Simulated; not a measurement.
A series of calculations on BH$_{2}$OF$_{3}$

### Relaxation

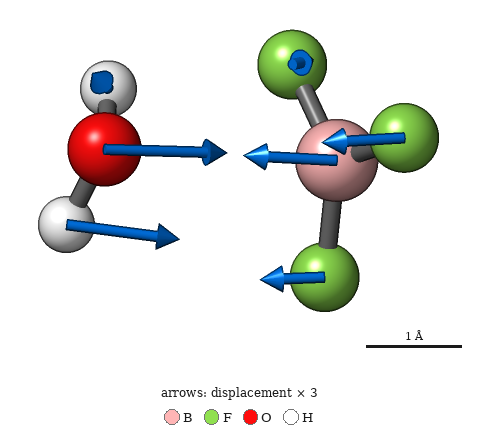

This is a relaxation of BH2OF3. The starting structure is drawn; blue arrows show the displacements, 3 times their true length. The two geometries are superimposed by the best rigid fit.

Style: ball-and-stick. Shown face on.

The run was meant to prepare an end point of a later path (reaction) calculation, from a guessed geometry; whether the relaxed structure still is that end point isn't judged here.

Theory: RKS B3LYP/def2-SVP. Set-up: no spin polarisation; force threshold 0.03 eV/Å; at most 50 steps.

### What happened in the run?

The O atom moves most after the best rigid fit: 0.46 Å. Largest moves by element: O 0.46 Å, H 0.40 Å, B 0.34 Å, F 0.30 Å. Among the contacts that change: B–O 2.600 → 1.805 Å, B–F 1.318 → 1.353 Å, B–F 1.312 → 1.338 Å, H–O 0.986 → 0.971 Å. Bond angles that change, for instance: F–B–F 120.5° → 117.1°, F–B–F 120.0° → 117.1°, F–B–F 119.1° → 116.3°. After 7 geometry steps the energy has fallen by 0.260 eV. The largest force component goes from 0.64 to 0.0041 eV/Å. Cost: 14 s on 2 threads of Intel(R) Xeon(R) Platinum 8259CL CPU @ 2.50GHz (Skylake/Cascade Lake), with other jobs on the host, peak memory 0.17 GiB.

### Relaxation

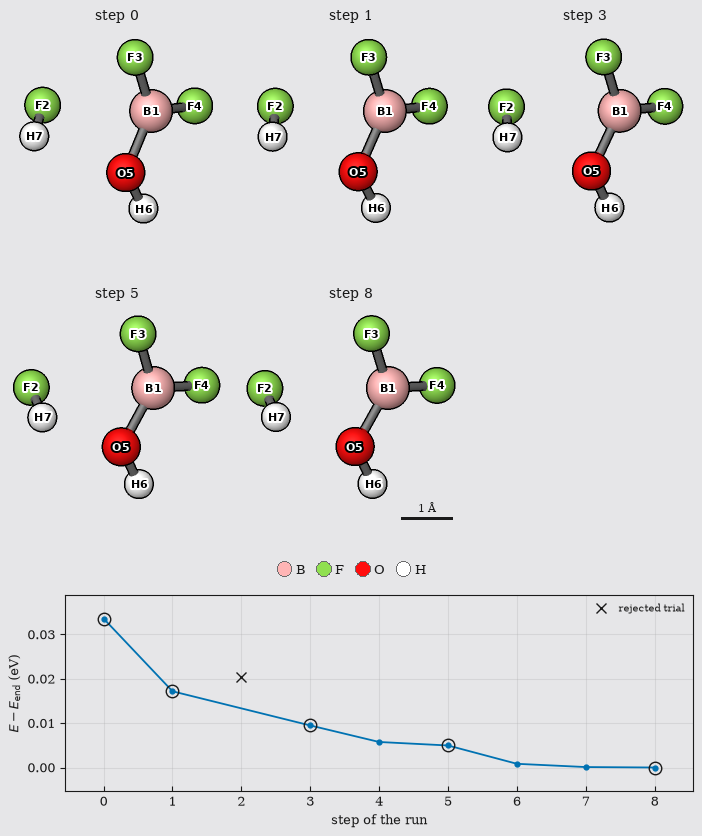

Frames of a relaxation of BH₂OF₃, marked on the history of the run. The picture is a ball-and-stick view, seen at a tilt.

The run was meant to prepare an end point of a later path (reaction) calculation, from a guessed geometry; whether the relaxed structure still is that end point isn't judged here.

These are results of RKS B3LYP/def2-SVP, not measurements.

Input
```yaml
crystal:
  periodic: [false, false, false]
  atoms:
    - { symbol: B, position_ang: [0.040834, -0.457012, -0.419635] }
    - { symbol: F, position_ang: [-0.126626, 0.04959, 2.044329] }
    - { symbol: F, position_ang: [1.142244, 0.255194, -0.533029] }
    - { symbol: F, position_ang: [-1.113771, 0.043017, -0.833205] }
    - { symbol: O, position_ang: [0.137265, -1.758594, 0.033792] }
    - { symbol: H, position_ang: [-0.72038, -2.204153, 0.013763] }
    - { symbol: H, position_ang: [0.282235, -0.781644, 2.008584] }
basis:
  gaussian: { orbitals: def2-SVP }
hamiltonian:
  xc: b3lyp
relax:
  f_tol: 0.03
  max_steps: 50
output:
  orbitals: {}
```

Launched with:
```bash
dft run input.yaml --threads 2 --pin off --max-ram 3072MiB --backend cpu --events-out ev --progress --plain --runs-dir out
```

### What happens along the run?

After 7 accepted moves (8 points after the start) the energy has fallen by 0.034 eV. Largest force component: 0.84 eV/Å at the start, 0.026 eV/Å at the end. The line search rejected the trial step at point 2 of the run, counted from 0. The largest move after the best rigid fit is that of F2, 0.26 Å. By element the largest moves are F 0.26 Å, H 0.17 Å, O 0.16 Å, B 0.06 Å. Near-neighbour distances that change, for instance: B1–O5 1.382 → 1.362 Å, F2–H7 0.927 → 0.934 Å. From step 0 to 1: H7 moves most (0.09 Å), energy −0.016 eV. From step 1 to 3: F2 moves most (0.06 Å), energy −0.008 eV. From step 3 to 5: F2 moves most (0.15 Å), energy −0.005 eV. From step 5 to 8: F4 moves most (0.03 Å), energy −0.005 eV.

```
step  E − E(0), eV  largest force component, eV/Å      note
   0        0.0000                         0.8386          
   1       -0.0164                         0.3699          
   2       -0.0132                         1.0266  rejected
   3       -0.0241                         0.2268          
   4       -0.0278                         0.4501          
   5       -0.0286                         0.3352          
   6       -0.0327                         0.0702          
   7       -0.0335                         0.0444          
   8       -0.0336                         0.0256
```

Limits of the set-up: the start holds two separate molecules, 2.2 Å apart at their closest, whose relative position is a soft coordinate and is computed without a dispersion correction.

### Path

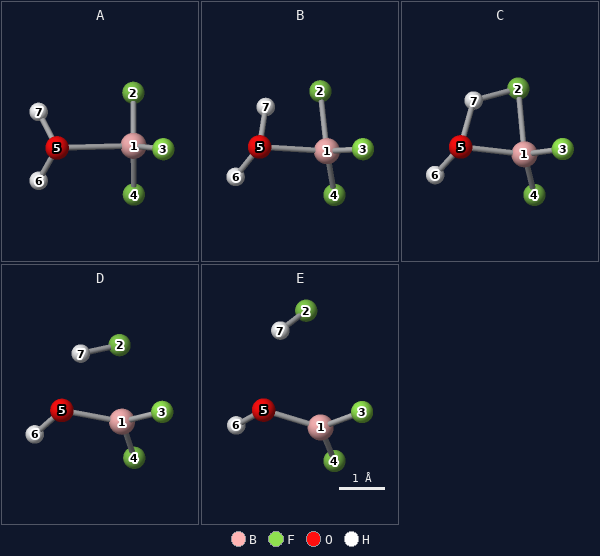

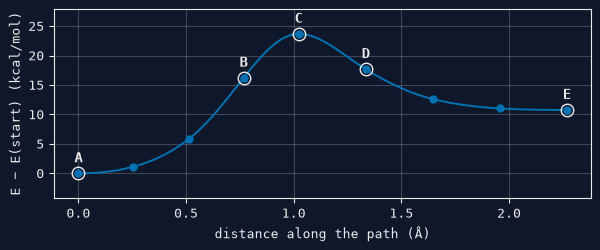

A search for the minimum-energy path of BH2OF3 by the nudged elastic band. Images are numbered from 0 (start) to 8 (end). Frames A to E are images 0, 3, 4, 5, 8. The picture is a ball-and-stick view, seen face on.

These are results of RKS B3LYP/def2-SVP, not measurements. Run with 7 movable images; climbing image; force threshold 0.05 eV/Å; iteration limit 60; starting path through a guess of the saddle point.

Question: Read off the barrier and say what moves.

Answer: Breaking: B1–F2 (1.35 → 1.65 at the top → 2.78 Å), O5–H7 (0.97 → 1.28 at the top → 1.89 Å). Forming: F2–H7 (2.33 → 1.13 at the top → 0.93 Å). Forward barrier 23.7 kcal/mol, backward barrier 12.9 kcal/mol, with image 4 at the top; the reaction energy is +10.8 kcal/mol. The band converged in 15 iterations. The largest component of the band force went from 6.5 to 0.031 eV/Å. The climbing image converged on the top of the path. Its vibrational analysis gives one imaginary mode (996i cm⁻¹), as a transition state must have.

Cost: 2.7 min on 2 threads of Intel(R) Xeon(R) Platinum 8259CL CPU @ 2.50GHz (Skylake/Cascade Lake) (shared host), peak memory 0.17 GiB.
